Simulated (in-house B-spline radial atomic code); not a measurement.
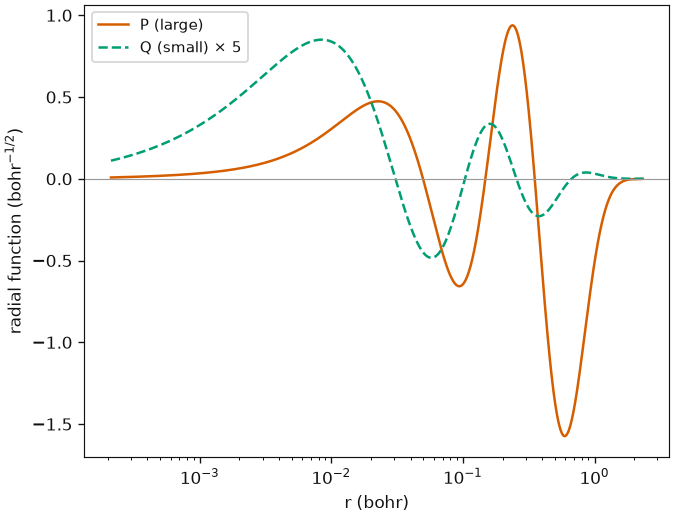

System: the americium ion Am²⁷⁺, configuration [Xe] 4f14. All numbers are computed, not measured: Dirac-Hartree-Fock, average of configuration, Fermi nucleus, basis-set limit (an in-house B-spline radial code).

```
Z = 95
electrons = 68.0
configuration = [Xe] 4f14
hamiltonian = dirac
method = hf
spin_polarised = False
nucleus = fermi
rms_radius = 5.9048
mass_number = 243
atomic_mass = 243.061379889
speed_of_light = 137.035999084
```

The plot shows the large and small radial components of one occupied spinor.

Q: Which spinor (n, l, j) is it?

Answer: It is 5p1/2. The spinor has κ = 1: the large component has l = 1 and 3 radial nodes (r = 0.0497, 0.148 and 0.351 bohr), the small one has l = 0. The small component carries 0.15 % of the norm; ⟨r⟩ = 0.609 bohr and the eigenvalue is −940.5 eV. The nodes of P give n − l − 1 and its extent picks the shell; Q has as many nodes as P for κ < 0 and one more for κ > 0.

Timing: a run of the calculation behind this needed 0.49 s on one thread (processor not recorded).
